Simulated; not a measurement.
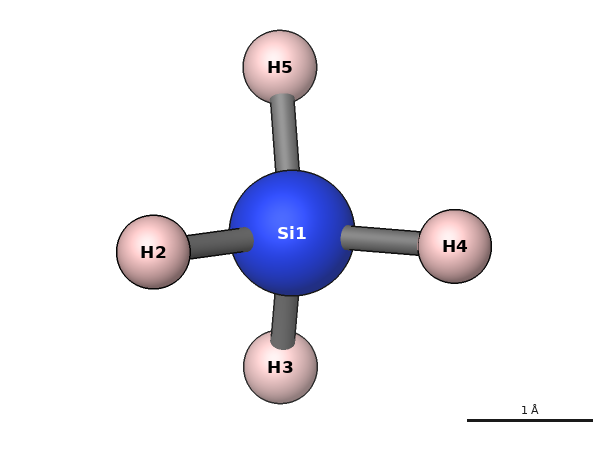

The atoms are numbered. Computed geometry: PBE0-D4/def2-TZVP optimisation.

Give the bond lengths.

```
  bond  length (Å)
Si1–H2       1.485
Si1–H3       1.485
Si1–H4       1.485
Si1–H5       1.485
```

Run time: the PBE0-D4/def2-TZVP relaxation behind this (5 atoms in its input) took 0.95 s (wall time) on 4 threads of Arm Neoverse V1. The host was shared with other jobs. The program was a development build.
